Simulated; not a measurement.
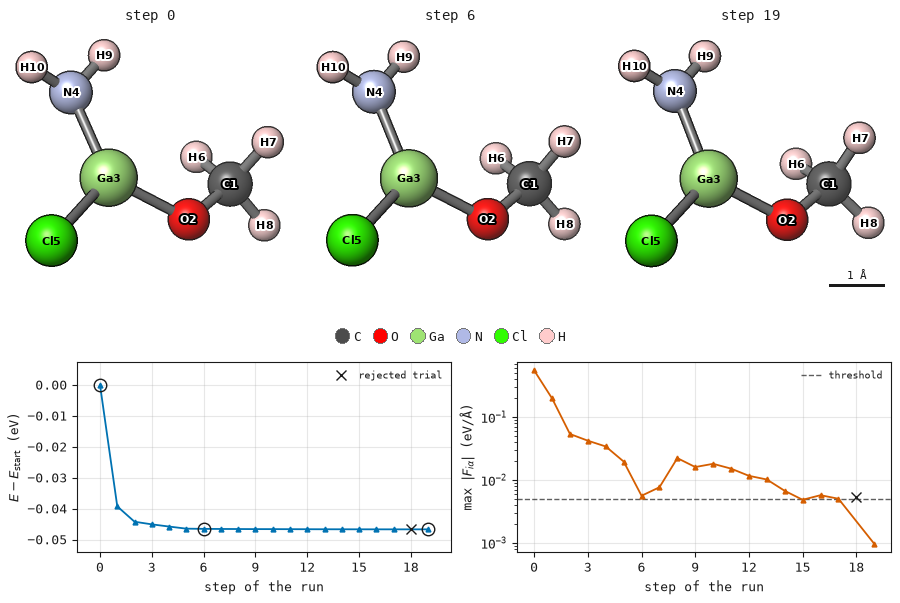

Frames of a relaxation of CH₅ClGaNO, marked on the history of the run. A ball-and-stick model, seen at a tilt.

The start comes from PBE-D4/def2-SVP.

These are results of an electronic-structure code, RKS PBE0-D4/def2-TZVP, not measurements.

The input:
```yaml
crystal:
  periodic: [false, false, false]
  atoms:
    - {symbol: C, position_ang: [-0.153017, -0.729693, -1.577456]}
    - {symbol: O, position_ang: [-0.274407, -1.304078, -0.291947]}
    - {symbol: Ga, position_ang: [-0.060088, -0.312552, 1.191026]}
    - {symbol: N, position_ang: [0.183748, 1.493752, 1.156773]}
    - {symbol: Cl, position_ang: [-0.328104, -1.348157, 3.055208]}
    - {symbol: H, position_ang: [-0.632990, 0.274588, -1.669987]}
    - {symbol: H, position_ang: [0.911049, -0.622234, -1.898407]}
    - {symbol: H, position_ang: [-0.650722, -1.397412, -2.314169]}
    - {symbol: H, position_ang: [0.603480, 1.934864, 0.336024]}
    - {symbol: H, position_ang: [0.484151, 1.959722, 2.016035]}
basis:
  gaussian: {orbitals: def2-TZVP}
hamiltonian: {xc: pbe0, dispersion: d4}
relax: {f_tol: 0.005, max_steps: 150}
```

Launched with:
```bash
dft run in.yaml --threads 4 --pin off --events-out ev --progress --plain --max-ram 10444MiB
```

**Describe the path.**

Over 18 accepted moves (19 points after the start) the energy falls by 0.047 eV. Largest force component: 0.56 eV/Å at the start, 0.00097 eV/Å at the end. The line search rejected the trial step at point 18 of the run, counted from 0. H7 moves most after the best rigid fit: 0.17 Å. Largest moves by element: H 0.17 Å, N 0.11 Å, Cl 0.05 Å, O 0.05 Å, Ga 0.03 Å, C 0.02 Å. Near-neighbour distances that change, for instance: Ga3–Cl5 2.149 → 2.125 Å, O2–Ga3 1.797 → 1.773 Å, Ga3–N4 1.823 → 1.803 Å, C1–H6 1.117 → 1.098 Å. Among the angles between lasting bonds that change: Ga3–N4–H10 118.4° → 121.4°, Ga3–N4–H9 119.8° → 122.5°. From step 0 to 6: N4 moves most (0.08 Å), energy −0.047 eV. From step 6 to 19: H atoms move most (0.12 Å), energy 0.000 eV.

```
step  E − E(0), eV  largest force component, eV/Å      note
   0        0.0000                         0.5552          
   1       -0.0393                         0.1992          
   2       -0.0442                         0.0541          
   3       -0.0451                         0.0423          
   4       -0.0458                         0.0342          
   5       -0.0465                         0.0197          
   6       -0.0465                         0.0056          
   7       -0.0466                         0.0077          
   8       -0.0466                         0.0223          
   9       -0.0466                         0.0161          
  10       -0.0466                         0.0181          
  11       -0.0466                         0.0152          
  12       -0.0467                         0.0117          
  13       -0.0467                         0.0102          
  14       -0.0467                         0.0067          
  15       -0.0467                         0.0049          
  16       -0.0467                         0.0057          
  17       -0.0467                         0.0050          
  18       -0.0467                         0.0054  rejected
  19       -0.0467                         0.0010
```

Cost: the PBE0-D4/def2-TZVP relaxation behind this (10 atoms in its input) took 79 s of wall time on 4 threads of Arm Neoverse V2. The host was shared, so the time is rough. The program was a development build.
